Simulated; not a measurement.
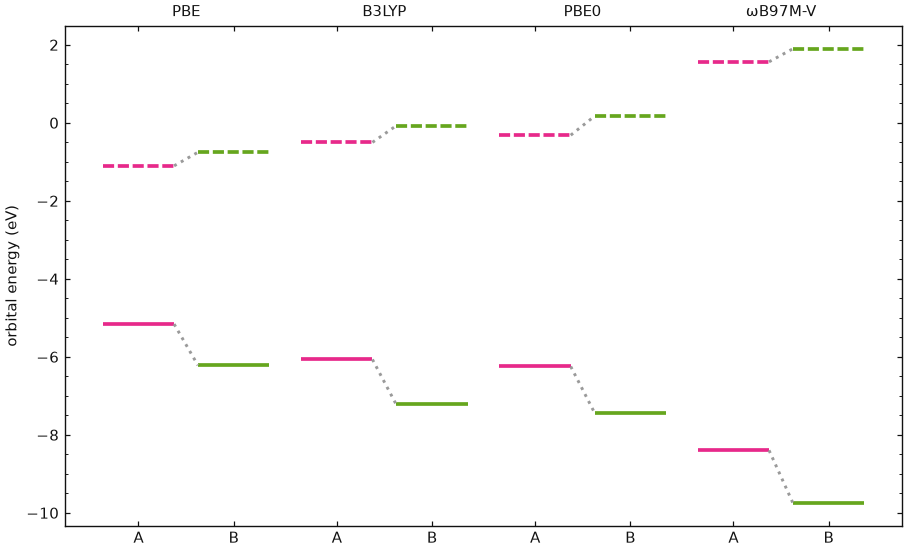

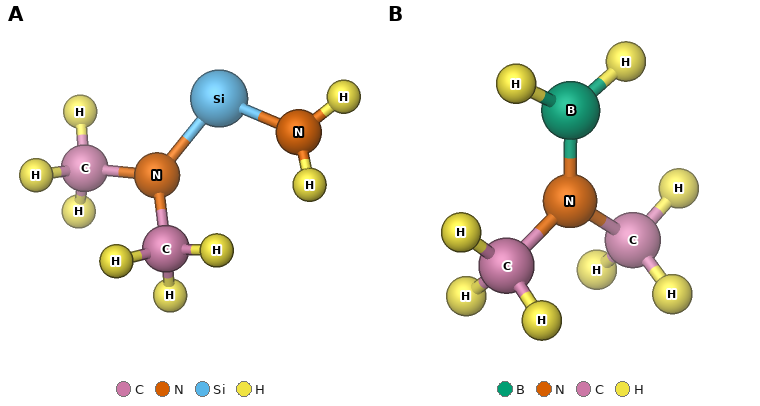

One change: A, C₂H₈N₂Si (SMILES CN(C)[Si]N), becomes B, C₂H₈BN (SMILES BN(C)C). SiNH₂ (bound through Si) on N is replaced by BH₂. HOMO (solid) and LUMO (dashed) computed in def2-TZVPP at PBE0-D4/def2-TZVP geometries, both minima by their frequencies, gas phase. Empty levels above zero depend strongly on the basis.

What does the change do to HOMO and LUMO?

Answer. PBE: the HOMO falls by 1.06 eV, the LUMO rises by 0.35 eV, and the separation goes from 4.06 to 5.46 eV. B3LYP: the HOMO falls by 1.16 eV, the LUMO rises by 0.43 eV, and the separation goes from 5.57 to 7.15 eV. PBE0: the HOMO falls by 1.19 eV, the LUMO rises by 0.49 eV, and the separation goes from 5.93 to 7.60 eV. ωB97M-V: the HOMO falls by 1.35 eV, the LUMO rises by 0.33 eV, and the separation goes from 9.96 to 11.64 eV.

Do the functionals agree on the effect?

Answer. They agree on the direction for both levels; the HOMO shift lies between −1.35 and −1.06 eV and the LUMO shift between 0.33 and 0.49 eV, while the separations themselves differ by up to 6.2 eV between functionals.

Known limits of this run: one conformer of each flexible molecule.
